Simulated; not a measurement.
# B3Pt: structure types compared

2 trial structures of B3Pt are relaxed, then compared.

Computed with an electronic-structure code (DFT PBE, scalar-relativistic, plane waves, PAW, unless a step's input says otherwise).

**1. Starting point**

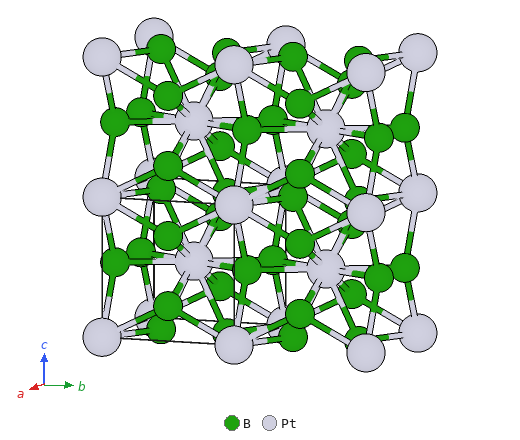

Start, viewed slightly off an axis; boron green, platinum light grey. 1×2×2 cells are drawn. Atoms on the faces are drawn again on the opposite ones.

Coordinates:

```xyz
8
Lattice="4.1560 0.0000 0.0000 0.0000 4.1560 0.0000 0.0000 0.0000 4.1560" Properties=species:S:1:pos:R:3 pbc="T T T"
B     0.0000    2.0780    1.0390
B     0.0000    2.0780    3.1170
B     1.0390    0.0000    2.0780
B     3.1170    0.0000    2.0780
B     2.0780    3.1170    0.0000
B     2.0780    1.0390    0.0000
Pt    0.0000    0.0000    0.0000
Pt    2.0780    2.0780    2.0780
```

This is candidate A: A15 type (Pm-3n, No. 223).

**2. Probe: one point at the start (candidate A)**

Contents of input.yaml:

```yaml
crystal:
  lattice:
    - [4.1560317523, 0.0, 0.0]
    - [0.0, 4.1560317523, 0.0]
    - [0.0, 0.0, 4.1560317523]
  atoms:
    - { symbol: B, position: [0.0, 0.5, 0.25] }
    - { symbol: B, position: [0.0, 0.5, 0.75] }
    - { symbol: B, position: [0.25, 0.0, 0.5] }
    - { symbol: B, position: [0.75, 0.0, 0.5] }
    - { symbol: B, position: [0.5, 0.75, 0.0] }
    - { symbol: B, position: [0.5, 0.25, 0.0] }
    - { symbol: Pt, position: [0.0, 0.0, 0.0] }
    - { symbol: Pt, position: [0.5, 0.5, 0.5] }
basis:
  ecutwfc: 420
kpoints:
  mp_grid: { grid: [4, 4, 4] }
hamiltonian:
  xc: pbe
scf:
  occupations: { method: gaussian, width: 0.1 }
  lower_state_search: "off"
output:
  forces: true
  stress: true
  eigenvalues: true
```

Launch:

```console
$ dft run input.yaml --threads 1 --pin off --max-ram 2560MiB --backend cpu --events-out ev --progress --plain --runs-dir out
```

Standard output, cut to the lines that bear on the results:

```text
Warning: RAYON_NUM_THREADS=1 ignored (pool sized by the plan → 1); use --threads N
[...]
Pseudopotentials: kind: paw
Pseudopotential: B, paw, valence charge 3, recommended cutoff 420 eV (normal), B.paw
Pseudopotential: Pt, paw, valence charge 18, recommended cutoff 420 eV (normal), Pt.paw
Functional definition: PBE
[...]
Crystal: 8 atoms, lattice volume = 71.785 Å³
Basis set: ecut = 420 eV, 1365 PW (Γ), exchange–correlation on 60×60×60 points (8 copies of the dense FFT grid, shifted against one another)
Bands: 35, of which v1, the nominal top of the filled ones, is band 27 counted from 1 (26 counted from 0)
Symmetry: 48 space group operations
Space group: Pm-3n (ITA 223), of the structure as read, at distance tolerance 4.2e-5 Å
[...]
Entropy (-TS):   -0.034779 eV (-4.347 meV/atom)
Fermi energy:    18.098195 eV
[...]
--- Forces (eV/Å), atoms counted from 1 ---
  atom   1  B     -0.00000000     0.00000000    -0.00000000
  atom   2  B     -0.00000000     0.00000000    -0.00000000
  atom   3  B     -0.00000000     0.00000000    -0.00000000
  atom   4  B     -0.00000000    -0.00000000     0.00000000
  atom   5  B     -0.00000000     0.00000000     0.00000000
  atom   6  B      0.00000000    -0.00000000     0.00000000
  atom   7  Pt     0.00000000     0.00000000     0.00000000
  atom   8  Pt    -0.00000000    -0.00000000     0.00000000
[...]
--- Stress (GPa, compression-positive) ---
        1.389877       0.000000       0.000000
        0.000000       1.389877      -0.000000
        0.000000       0.000000       1.389877
  P = ⅓ Tr σ = 1.3899 GPa (13.899 kbar)
--- Band table (eV; the first three rows and the last of 10) ---
[...]
```

It took 1.7 s on 1 thread of Arm Neoverse V1, shared host; peak memory 0.31 GiB.

From the probe: pressure 1.4 GPa, largest force 0.00 eV/Å, gap on this mesh none (metal). The gap decides the next run's mesh: 10×10×10 points.

**3. Full relaxation (candidate A)**

Edit input.yaml of step 2 so:

```diff
@@ -17,3 +17,3 @@
 kpoints:
-  mp_grid: { grid: [4, 4, 4] }
+  mp_grid: { grid: [10, 10, 10] }
 hamiltonian:
@@ -22,3 +22,2 @@
   occupations: { method: gaussian, width: 0.1 }
-  lower_state_search: "off"
 output:
@@ -27 +26,10 @@
   eigenvalues: true
+  write_density: true
+  write_potential: true
+  elf: true
+  volumetric_format: npy
+relax:
+  adjacent_minimum: "off"
+  f_tol: 0.01
+  max_steps: 80
+  cell: { stress_tol: 0.05 }
```

Launch:

```console
$ dft run input.yaml --threads 1 --pin off --max-ram 2560MiB --backend cpu --events-out ev --progress --plain --runs-dir out
```

Standard output:

```text
Warning: RAYON_NUM_THREADS=1 ignored (pool sized by the plan → 1); use --threads N
Engine: dft, aarch64-unknown-linux-gnu
Pseudopotentials: kind: paw
Pseudopotential: B, paw, valence charge 3, recommended cutoff 420 eV (normal), B.paw
Pseudopotential: Pt, paw, valence charge 18, recommended cutoff 420 eV (normal), Pt.paw
Functional definition: PBE
  parameter kappa = 0.804
  parameter beta = 0.06672455060314922
  exchange = pbe_x(kappa = kappa, mu = beta*pi^2/3)
  correlation = pbe_c(beta = beta)
Crystal: 8 atoms, lattice volume = 71.785 Å³
Basis set: ecut = 420 eV, 1365 PW (Γ), exchange–correlation on 60×60×60 points (8 copies of the dense FFT grid, shifted against one another)
Bands: 35, of which v1, the nominal top of the filled ones, is band 27 counted from 1 (26 counted from 0)
Symmetry: 48 space group operations
Space group: Pm-3n (ITA 223), of the structure as read, at distance tolerance 4.2e-5 Å
k-points: 56 of 1000
Non-local potential: B, projectors of the file, l = 0: 2, l = 1: 2, l = 2: 1
Non-local potential: Pt, projectors of the file, l = 0: 3, l = 1: 2, l = 2: 2, l = 3: 1
PAW form: soft (Blöchl's): semilocal exchange-correlation on the pseudo side does not see the compensation charge
PAW one-centre angular grid: B, 110 points (default); XC on 64 Gauss nodes
PAW one-centre angular grid: Pt, 590 points (default); XC on 64 Gauss nodes
Initial density: superposition of atomic densities (neutral atoms: chi_scale 0, normalization atom), corrected by the library's trained network
Initial wavefunctions: pseudopotential atomic-orbital guess
Functional: x = pbe(κ = 0.804, μ = 0.2195149727645171), c = pbe(β = 0.06672455060314922)
SCF iter   1: F=—  HF=-25973.584022 eV  |F-HF|=—  |Δ(HF+E_count)|=         —  Δρ=2.01e-2  dr2=4.72e-1  ethr=1.77e-3  ⟨swp⟩=4.8  Hψ=7516  notcnv=0
preconditioner: auto → Kerker (q_TF=auto, 2.602 Å⁻¹)  [metal: Δε(μ)=0.087 eV  Ē_g=9.320 eV  σ=0.100 eV  W_gap=0.45  n_scr=18 (ndim 8)  ℏωp=27.0 eV  f_vac=0.000  D(μ)=2.51/eV (n_scr^D=18)]
SCF iter   2: F=—  HF=-25973.486717 eV  |F-HF|=—  |Δ(HF+E_count)|=   9.73e-2  Δρ=4.07e-3  dr2=9.68e-3  ethr=8.74e-4  ⟨swp⟩=2.6  Hψ=3209  notcnv=0  defer=91
SCF iter   3: F=—  HF=-25973.486039 eV  |F-HF|=—  |Δ(HF+E_count)|=   6.78e-4  Δρ=2.40e-3  dr2=2.60e-3  ethr=1.79e-5  ⟨swp⟩=2.2  Hψ=2781  notcnv=0  defer=91
SCF iter   4: F=—  HF=-25973.485788 eV  |F-HF|=—  |Δ(HF+E_count)|=   2.52e-4  Δρ=2.38e-4  dr2=4.03e-5  ethr=4.82e-6  ⟨swp⟩=2.5  Hψ=3382  notcnv=0  defer=91
SCF iter   5: F=—  HF=-25973.485783 eV  |F-HF|=—  |Δ(HF+E_count)|=   4.66e-6  Δρ=6.59e-5  dr2=3.75e-6  ethr=7.47e-8  ⟨swp⟩=2.3  Hψ=3197  notcnv=0  defer=91
SCF iter   6: F=—  HF=-25973.485782 eV  |F-HF|=—  |Δ(HF+E_count)|=   6.48e-7  Δρ=1.68e-5  dr2=2.51e-7  ethr=6.94e-9  ⟨swp⟩=2.1  Hψ=2790  notcnv=0  defer=91
SCF iter   7: F=-25973.485782 eV  HF=-25973.485782 eV  |F-HF|=1.46e-10  |Δ(HF+E_count)|=   3.92e-8  Δρ=1.72e-6  dr2=1.37e-9  ethr=1.85e-10  ⟨swp⟩=10.6  Hψ=10951  notcnv=0
SCF 1 converged in 7 iterations: F = -25973.485782 eV  dr2 = 1.37e-9
relax step   1: F+E_penalty+E_count = -25973.48578243 eV  Δ(F+E_penalty+E_count) = +0.000e0 eV  max|allowed force component| = 2.984e-16 eV/Å  Δτ_max = 0.0000 Å  P = +2.660 GPa  Ω = 71.785 Å³  (7 SCF iters, dr2 threshold 1.00e-7 eV, accepted)
Crystal: 8 atoms, lattice volume = 72.592 Å³
Initial density: handed on by an earlier stage of this run
Initial wavefunctions: those handed on with the density
iter 1 solved again at ethr=1.73e-5 eV; its pass at ethr=3.10e-3 eV (dr2=9.34e-3 eV) is discarded
SCF iter   1: F=—  HF=-25973.493117 eV  |F-HF|=—  |Δ(HF+E_count)|=         —  Δρ=2.79e-3  dr2=9.58e-3  ethr=1.73e-5  ⟨swp⟩=1.4  Hψ=8960  notcnv=0
preconditioner: auto → Kerker (q_TF=auto, 2.597 Å⁻¹)  [metal: Δε(μ)=0.054 eV  Ē_g=9.142 eV  σ=0.100 eV  W_gap=0.29  n_scr=18 (ndim 8)  ℏωp=26.9 eV  f_vac=0.000  D(μ)=2.57/eV (n_scr^D=18)]
SCF iter   2: F=—  HF=-25973.491142 eV  |F-HF|=—  |Δ(HF+E_count)|=   1.98e-3  Δρ=8.24e-4  dr2=3.72e-4  ethr=1.73e-5  ⟨swp⟩=2.2  Hψ=2652  notcnv=0
SCF iter   3: F=—  HF=-25973.491065 eV  |F-HF|=—  |Δ(HF+E_count)|=   7.74e-5  Δρ=4.38e-4  dr2=9.89e-5  ethr=6.89e-7  ⟨swp⟩=1.3  Hψ=2129  notcnv=0
SCF iter   4: F=-25973.491035 eV  HF=-25973.491035 eV  |F-HF|=1.76e-7  |Δ(HF+E_count)|=   2.95e-5  Δρ=3.42e-5  dr2=6.93e-7  ethr=1.48e-9  ⟨swp⟩=7.8  Hψ=14399  notcnv=0
SCF 2 converged in 4 iterations: F = -25973.491035 eV  dr2 = 6.93e-7
relax step   2: F+E_penalty+E_count = -25973.49103515 eV  Δ(F+E_penalty+E_count) = -5.253e-3 eV  max|allowed force component| = 1.550e-16 eV/Å  Δτ_max = 0.0000 Å  P = -0.197 GPa  Ω = 72.592 Å³  energy of the carried Pulay correction = -8.676e-4 eV  (4 SCF iters, dr2 threshold 8.00e-7 eV, accepted)
Crystal: 8 atoms, lattice volume = 72.535 Å³
iter 1 solved again at ethr=7.91e-8 eV; its pass at ethr=3.10e-3 eV (dr2=4.27e-5 eV) is discarded
SCF iter   1: F=—  HF=-25973.491141 eV  |F-HF|=—  |Δ(HF+E_count)|=         —  Δρ=1.91e-4  dr2=4.13e-5  ethr=7.91e-8  ⟨swp⟩=2.5  Hψ=8274  notcnv=0
preconditioner: auto → Kerker (q_TF=auto, 2.597 Å⁻¹)  [metal: Δε(μ)=0.055 eV  Ē_g=9.133 eV  σ=0.100 eV  W_gap=0.30  n_scr=18 (ndim 8)  ℏωp=26.9 eV  f_vac=0.000  D(μ)=2.62/eV (n_scr^D=18)]
SCF iter   2: F=—  HF=-25973.491133 eV  |F-HF|=—  |Δ(HF+E_count)|=   8.21e-6  Δρ=8.86e-5  dr2=8.59e-6  ethr=7.65e-8  ⟨swp⟩=1.1  Hψ=1968  notcnv=0
SCF iter   3: F=—  HF=-25973.491131 eV  |F-HF|=—  |Δ(HF+E_count)|=   1.84e-6  Δρ=1.65e-5  dr2=1.85e-7  ethr=1.59e-8  ⟨swp⟩=2.3  Hψ=2697  notcnv=0
iter 4 did not close the SCF: its close was put off for the readings that it lacked (scf_convergence_deferred on its scf_iter line)
SCF iter   4: F=-25973.491131 eV  HF=-25973.491131 eV  |F-HF|=5.57e-10  |Δ(HF+E_count)|=   5.38e-8  Δρ=2.12e-6  dr2=2.28e-9  ethr=3.42e-10  ⟨swp⟩=2.5  Hψ=3326  notcnv=0
iter 5 did not close the SCF: its close was put off for the readings that it lacked (scf_convergence_deferred on its scf_iter line)
SCF iter   5: F=-25973.491131 eV  HF=-25973.491131 eV  |F-HF|=1.16e-10  |Δ(HF+E_count)|=  1.20e-10  Δρ=3.95e-7  dr2=1.51e-10  ethr=4.23e-12  ⟨swp⟩=2.4  Hψ=3412  notcnv=0
SCF iter   6: F=-25973.491131 eV  HF=-25973.491131 eV  |F-HF|=7.28e-12  |Δ(HF+E_count)|=  2.91e-11  Δρ=9.77e-8  dr2=6.60e-12  ethr=1.00e-12  ⟨swp⟩=4.0  Hψ=8276  notcnv=0
SCF 3 converged in 6 iterations: F = -25973.491131 eV  dr2 = 6.60e-12
relax step   3: F+E_penalty+E_count = -25973.49113134 eV  Δ(F+E_penalty+E_count) = -9.619e-5 eV  max|allowed force component| = 3.868e-16 eV/Å  Δτ_max = 0.0000 Å  P = -0.005 GPa  Ω = 72.535 Å³  energy of the carried Pulay correction = -8.074e-4 eV  (6 SCF iters, accepted)
Initial wavefunctions: pseudopotential atomic-orbital guess (no wavefunctions were taken with the density)
iter 1 solved again at ethr=2.75e-8 eV; its pass at ethr=3.10e-3 eV (dr2=1.48e-5 eV) is discarded
SCF iter   1: F=—  HF=-25973.491955 eV  |F-HF|=—  |Δ(HF+E_count)|=         —  Δρ=1.12e-4  dr2=2.61e-7  ethr=2.75e-8  ⟨swp⟩=3.4  Hψ=12454  notcnv=0
preconditioner: auto → Kerker (q_TF=auto, 2.597 Å⁻¹)  [metal: Δε(μ)=0.054 eV  Ē_g=9.134 eV  σ=0.100 eV  W_gap=0.30  n_scr=18 (ndim 8)  ℏωp=26.9 eV  f_vac=0.000  D(μ)=2.61/eV (n_scr^D=18)]
SCF iter   2: F=—  HF=-25973.491966 eV  |F-HF|=—  |Δ(HF+E_count)|=   1.06e-5  Δρ=5.69e-5  dr2=6.52e-8  ethr=4.83e-10  ⟨swp⟩=1.8  Hψ=2554  notcnv=0
SCF iter   3: F=—  HF=-25973.491970 eV  |F-HF|=—  |Δ(HF+E_count)|=   4.17e-6  Δρ=2.14e-6  dr2=1.92e-10  ethr=1.21e-10  ⟨swp⟩=2.0  Hψ=3466  notcnv=0
iter 4 did not close the SCF: its close was put off for the readings that it lacked (scf_convergence_deferred on its scf_iter line)
SCF iter   4: F=-25973.491970 eV  HF=-25973.491970 eV  |F-HF|=1.82e-11  |Δ(HF+E_count)|=   5.20e-9  Δρ=2.59e-7  dr2=1.87e-11  ethr=1.00e-12  ⟨swp⟩=1.0  Hψ=1960  notcnv=0
iter 5 did not close the SCF: its close was put off for the readings that it lacked (scf_convergence_deferred on its scf_iter line)
SCF iter   5: F=-25973.491970 eV  HF=-25973.491970 eV  |F-HF|=1.46e-11  |Δ(HF+E_count)|=  1.09e-11  Δρ=2.63e-8  dr2=4.14e-13  ethr=1.00e-12  ⟨swp⟩=1.0  Hψ=1960  notcnv=0
iter 6 did not close the SCF: its close was put off for the readings that it lacked (scf_convergence_deferred on its scf_iter line)
SCF iter   6: F=-25973.491970 eV  HF=-25973.491970 eV  |F-HF|=1.46e-11  |Δ(HF+E_count)|=    0.00e0  Δρ=4.37e-9  dr2=1.56e-14  ethr=1.00e-12  ⟨swp⟩=1.0  Hψ=1960  notcnv=0
iter 7 did not close the SCF: its close was put off for the readings that it lacked (scf_convergence_deferred on its scf_iter line)
SCF iter   7: F=-25973.491970 eV  HF=-25973.491970 eV  |F-HF|=0.00e0  |Δ(HF+E_count)|=    0.00e0  Δρ=6.47e-10  dr2=1.58e-16  ethr=1.00e-12  ⟨swp⟩=1.0  Hψ=1960  notcnv=0
SCF iter   8: F=-25973.491970 eV  HF=-25973.491970 eV  |F-HF|=1.82e-11  |Δ(HF+E_count)|=  1.09e-11  Δρ=1.46e-10  dr2=1.16e-17  ethr=1.00e-12  ⟨swp⟩=1.8  Hψ=4301  notcnv=0
SCF 4 converged in 8 iterations: F = -25973.491970 eV  dr2 = 1.16e-17
relax step   4: F+E_penalty+E_count = -25973.49196981 eV  Δ(F+E_penalty+E_count) = -8.385e-4 eV  max|allowed force component| = 2.903e-16 eV/Å  Δτ_max = 0.0000 Å  P = +0.002 GPa  Ω = 72.535 Å³  stress off target by 2.49e-3 GPa  SCF on the basis re-selected at this cell (its energy is not comparable with the rows above)  (8 SCF iters)
basis re-selected at this cell: Δ(F+E_penalty+E_count) = -8.385e-4 eV, ΔP = +0.008 GPa vs the last step (what re-selecting the basis moved, of the pressure what is left beyond the Pulay correction that the steps carried, after the strain that the cell walked since its last selection, with what the two solves' SCF thresholds leave and, on support functions, any second-order correction that the steps lacked; it is no measure of the basis error at this ecutwfc). This SCF's stress stands 2.49e-3 GPa from its target on what of the cell is left free (relax.cell.stress_tol is 5.00e-2 GPa) and its largest allowed force component is 2.90e-16 eV/Å (relax.f_tol is 1.00e-2 eV/Å): within both
SCF converged after 8 iterations
Free energy (F): -25973.491970 eV
Harris-Foulkes:  -25973.491970 eV  (|F-HF|=1.82e-11)
Internal energy: -25973.478899 eV  (E = F + TS)
E sigma→0 (E₀):  -25973.485435 eV
Entropy (-TS):   -0.013070 eV (-1.634 meV/atom)
Fermi energy:    17.808358 eV
--- Per-component energies (eV) ---
  E_band       = -369.318963
  E_kinetic    = 1540.820637
  E_local      = -4157.842432  (includes V_loc(G=0)·N_el)
  E_nonlocal   = 466.447404
  E_hartree    = 1600.847410
  E_xc         = -712.956941
  E_vxc        = -830.742416  (∫ρ·V_xc dr)
  E_paw        = -19376.430651  (= ΣΔE_a)
  E_vpaw       = -589.697428  (= ΣTr[D̂ρ^β])
  E_aug_tail   = 0.000453  (compensation charges beyond the density's cutoff)
  E_ewald      = -5334.364778
  E_smearing   = -0.013070  (= −TS)
  E_closure    = 0.000000  (closes the sum)
  Σ components = -25973.491970   (vs F -25973.491970, Δ=0.00e0)
--- Forces (eV/Å), atoms counted from 1 ---
  atom   1  B     -0.00000000     0.00000000     0.00000000
  atom   2  B      0.00000000    -0.00000000     0.00000000
  atom   3  B     -0.00000000     0.00000000     0.00000000
  atom   4  B      0.00000000    -0.00000000     0.00000000
  atom   5  B      0.00000000    -0.00000000     0.00000000
  atom   6  B     -0.00000000     0.00000000    -0.00000000
  atom   7  Pt     0.00000000    -0.00000000    -0.00000000
  atom   8  Pt     0.00000000     0.00000000     0.00000000
  max |Σ_I F_I| component: 2.78e-16 eV/Å
--- Stress (GPa, compression-positive) ---
        0.002491       0.000000      -0.000000
        0.000000       0.002491       0.000000
       -0.000000       0.000000       0.002491
  P = ⅓ Tr σ = 0.0025 GPa (0.025 kbar)
--- Band table (eV; the first three rows and the last of 56) ---
  k-point 0: bands = ["-83.2558", "-83.2551", "-37.4962", "-37.4962", "-37.4962", "-37.4825", "-37.4825", "-37.4825", "1.9553", "6.5368", "6.5368", "10.0857", "10.0857", "10.0857", "10.1422", "10.1422", "10.1609", "10.1609", "10.1609", "11.3093", "12.1688", "12.1688", "12.1688", "16.7387", "16.7387", "16.7387", "17.1004", "17.1004", "18.3930", "18.3930", "18.5866", "18.5866", "18.5866", "22.3227", "22.3227"]
  k-point 1: bands = ["-83.2558", "-83.2552", "-37.4960", "-37.4959", "-37.4959", "-37.4830", "-37.4828", "-37.4828", "2.0409", "6.4639", "6.5942", "9.6443", "9.9364", "9.9364", "10.0358", "10.1301", "10.1793", "10.1793", "10.2167", "11.8989", "12.1104", "12.3648", "12.3648", "16.6452", "16.7419", "16.8778", "16.8778", "17.1970", "17.5638", "18.3997", "18.3997", "18.5978", "19.6112", "22.3171", "22.3714"]
  k-point 2: bands = ["-83.2557", "-83.2552", "-37.4955", "-37.4949", "-37.4949", "-37.4844", "-37.4838", "-37.4838", "2.2954", "6.1489", "6.7645", "9.1565", "9.6974", "9.6974", "9.7304", "10.1241", "10.1241", "10.2608", "10.4320", "11.9434", "12.6289", "12.8694", "12.8694", "15.3157", "16.7771", "17.2270", "17.2270", "17.3674", "17.5241", "17.9389", "17.9389", "19.2178", "20.4091", "22.3049", "22.4430"]
  k-point 55: bands = ["-83.2554", "-83.2554", "-37.4908", "-37.4908", "-37.4908", "-37.4908", "-37.4908", "-37.4908", "7.0012", "7.0012", "7.0012", "7.0012", "7.0012", "7.0012", "8.8469", "8.8469", "11.3134", "11.3134", "11.3134", "11.3134", "13.2134", "13.2134", "13.2134", "13.2134", "13.2134", "13.2134", "19.9036", "19.9036", "19.9036", "19.9036", "19.9036", "19.9036", "22.2981", "22.2981", "22.2981"]
--- Relaxed structure (3 steps of the walk, 3 accepted, 1 SCFs on fresh bases) ---
  F+E_penalty+E_count = -25973.49196981 eV   max|allowed force component| = 2.903e-16 eV/Å   (the final SCF, on the basis selected at the relaxed cell)
  cell:  # Å, volume = 72.5354 Å³
    - [4.170453610338572, 5.617295671129437e-35, 3.209883240645393e-35]
    - [5.617295671129437e-35, 4.170453610338572, -3.209883240645393e-35]
    - [3.209883240645393e-35, -3.209883240645393e-35, 4.170453610338572]
  atoms:
    - { symbol: B, position: [2.0817065262468493e-35, 0.5, 0.25] }
    - { symbol: B, position: [9.231915899007768e-36, 0.5, 0.75] }
    - { symbol: B, position: [0.25, 2.078991256864788e-34, 0.5] }
    - { symbol: B, position: [0.75, -4.495279310301168e-36, 0.5] }
    - { symbol: B, position: [0.5, 0.75, 4.7064669289059185e-36] }
    - { symbol: B, position: [0.5, 0.25, 4.706466928905919e-36] }
    - { symbol: Pt, position: [5.895151525052669e-35, -1.2701426776085846e-35, 1.8101795880407378e-36] }
    - { symbol: Pt, position: [0.5, 0.5, 0.5] }
```

Run time: 36 s. Hardware: 1 thread of Arm Neoverse V1, shared host; peak memory 0.41 GiB.

Relaxation path:

| step | energy from step 1 (eV/cell) | largest force component (eV/Å) | pressure (GPa) | volume (Å³) |
| --- | --- | --- | --- | --- |
| 1 | 0.0000 | 0.0000 | 2.66 | 71.79 |
| 2 | -0.0053 | 0.0000 | -0.20 | 72.59 |
| 3 | -0.0053 | 0.0000 | -0.01 | 72.54 |
| 4 | -0.0062 | 0.0000 | 0.00 | 72.54 |

Step 1 is the start. Step 4 repeats the geometry before it on a plane-wave basis chosen anew for that cell, so its energy need not be comparable with the rows above.

|  | before | after | change |
| --- | --- | --- | --- |
| a (Å) | 4.156 | 4.170 | +0.3 % |
| b (Å) | 4.156 | 4.170 | +0.3 % |
| c (Å) | 4.156 | 4.170 | +0.3 % |
| volume (Å³/atom) | 8.97 | 9.07 | +1.0 % |
| shortest distance (Å) | 2.078 | 2.085 | +0.3 % |
| space group (0.01 Å) | Pm-3n | Pm-3n | same |

Forces and stress were held to the start's 48 operations: a distortion of lower symmetry was not tested.

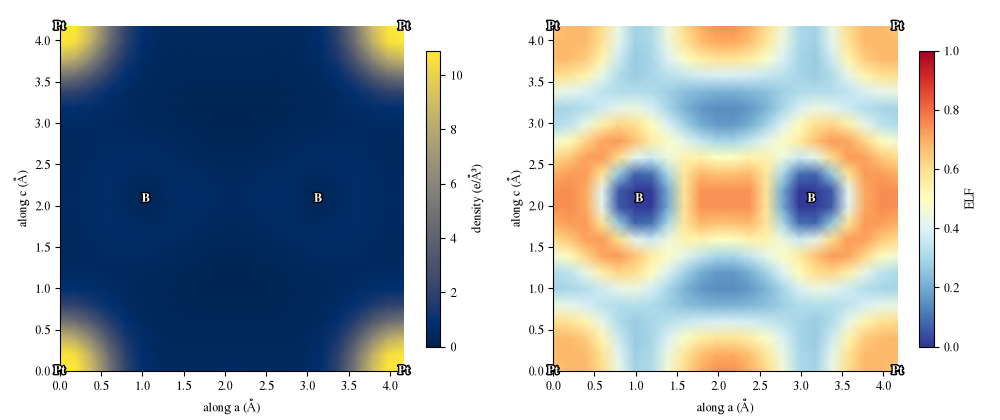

Density (left) and ELF (right) in a lattice plane of the grid's cell (edges 4.17 and 4.17 Å, at 0.000 of the third edge), which holds B and Pt. Only atoms in the plane are labelled. Both are smooth fields of the valence electrons: close to the nuclei they are not physical.

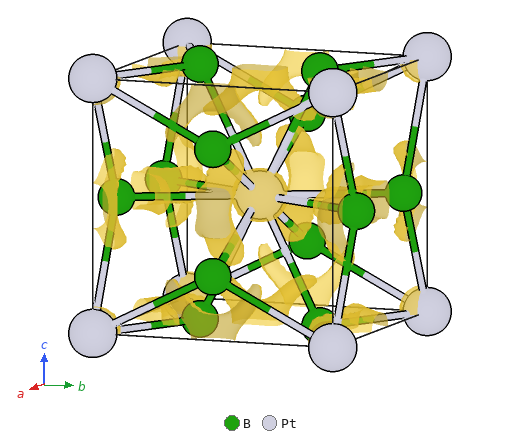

Surface of ELF = 0.67, drawn in one cell.

The highest ELF values outside the cores: 0.75 on the B–B line, 0.8 Å from B; 0.73 in the shell around B, 0.7 Å from B.

**4. Candidate B: random cell with space group P3m1 (No. 156)**

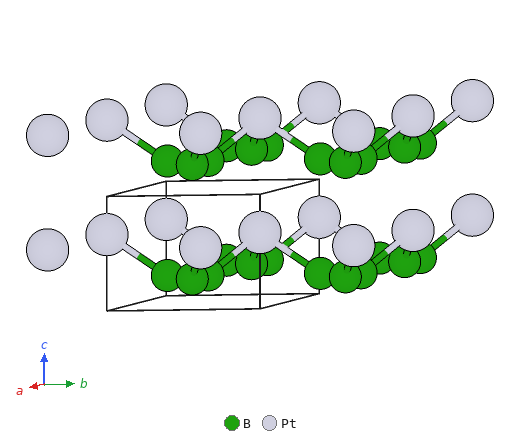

The start of candidate B, seen slightly off an axis (boron green, platinum light grey); 2×2×2 cells, with atoms on the faces drawn twice.

```xyz
4
Lattice="4.0951 0.0000 0.0000 -2.0476 3.5465 0.0000 0.0000 0.0000 3.0551" Properties=species:S:1:pos:R:3 pbc="T T T"
B     0.0000    1.7355    1.0184
B    -0.5445    2.6787    1.0184
B     0.5445    2.6787    1.0184
Pt    0.0000    0.0000    2.0368
```

[end of part 1 of 3]
